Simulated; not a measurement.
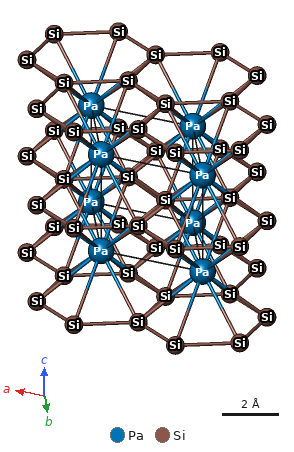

Crystalline PaSi$_{2}$ (built on the AlB2 type), before the relaxation. A ball-and-stick model of the cell of the calculation, seen from a free direction.

Level of theory: DFT PBEsol, scalar-relativistic, plane waves, PAW.

The input:
```yaml
crystal:
  lattice:
    - [4.0286318335, 0.0, 0.0]
    - [-2.0143159167, 3.4888975103, 0.0]
    - [0.0, 0.0, 3.86090951]
  atoms:
    - { symbol: Pa, position: [0.0, 0.0, 0.0], spin: 0.05 }
    - { symbol: Si, position: [0.3333333333, 0.6666666667, 0.5] }
    - { symbol: Si, position: [0.6666666667, 0.3333333333, 0.5] }
basis:
  ecutwfc: 420
  ecutrho_ratio: 4
kpoints:
  mp_grid: { grid: [10, 10, 10] }
hamiltonian:
  xc: pbesol
scf:
  occupations: { method: gaussian, width: 0.05 }
  lower_state_search: "off"
output:
  forces: true
  stress: true
  eigenvalues: true
  populations: true
magnetization:
  spin_polarized: true
relax:
  f_tol: 0.01
  max_steps: 40
  cell: { stress_tol: 0.1, fix: [volume] }
checkpoint:
  read: start.run
  write: ck
  compress: false
  write_wavefunctions: false
  write_every: 100000
```

Command:
```bash
dft run input.yaml --threads 4 --pin off --max-ram 8192MiB --backend cpu --events-out ev --progress --plain --runs-dir out
```

**Where does the relaxation end?**

No atom moves by more than 0.005 Å relative to the cell. The drawn cell changes at constant volume: a = b 4.029 → 4.019 Å (−0.3 %), c 3.861 → 3.880 Å (+0.5 %). Near-neighbour distances that change, for instance: Si2–Si3 2.326 → 2.320 Å. The space group stays P6/mmm (No. 191). Over 1 accepted move (2 points after the start) the energy falls by 0.3 meV per atom. All forces vanish by symmetry, so only the cell relaxes. The pressure goes from 0.07 to 0.12 GPa. The SCF was repeated once at an unchanged geometry on a basis and grid sized afresh for the cell, which shifted the energy by less than 0.05 meV per atom at most. The program noted that the starting moments weren't kept. The run took of the order of 60 core-seconds on a shared host.

The structure at the end:

```
CELL_PARAMETERS angstrom
4.01851 0.00000 0.00000
-2.00925 3.48013 0.00000
0.00000 0.00000 3.88039
ATOMIC_POSITIONS crystal
Pa 0.00000 0.00000 0.00000
Si 0.33333 0.66667 0.50000
Si 0.66667 0.33333 0.50000
```
